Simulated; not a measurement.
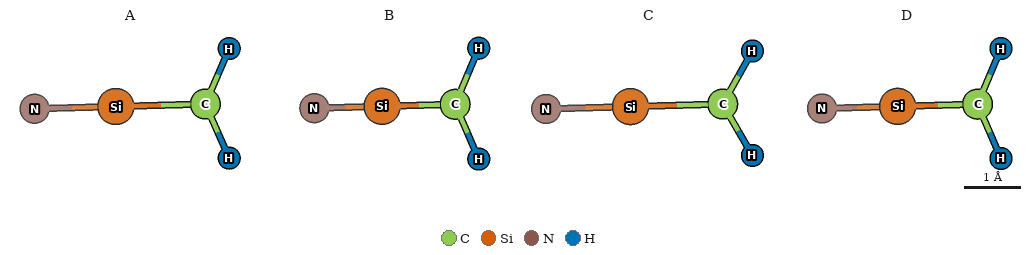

4 geometries from one relaxation of CH2NSi (multiplicity 2), in shuffled order. A ball-and-stick model, seen from a free direction.

The calculation used UKS PBE-D4/def2-SVP. Set-up: force threshold 0.03 eV/Å; at most 250 steps.

Question: Put them in the order of the run, from the start to the converged end.

Answer: B, D, A, C. They are steps 0, 1, 2, 6, at +740.1 kJ/mol, +201.0 kJ/mol, +21.5 kJ/mol relative to the last. The largest move after the best rigid fit is that of the N atom, 0.52 Å. By element the largest moves are N 0.52 Å, H 0.29 Å, Si 0.20 Å, C 0.16 Å. Near-neighbour distances that change, for instance: C–Si 1.398 → 1.764 Å, N–Si 1.296 → 1.616 Å. Among the angles between lasting bonds that change: H–C–H 131.4° → 117.8°, Si–C–H 114.3° → 121.1°. After 5 accepted moves (6 points after the start) the energy has fallen by 740.1 kJ/mol. Largest force component: 24 eV/Å at the start, 0.0059 eV/Å at the end. The line search rejected the trial step at point 5 of the run, counted from 0.

Run time: the run behind this (5 atoms in its input) needed 7.5 s of wall time on 2 threads of AMD EPYC 7B13. The command was `dft run in.yaml --threads 2 --pin off --events-out ev --progress --plain --max-ram 4352MiB`. The host was shared, so the time is rough. The program was a development build.
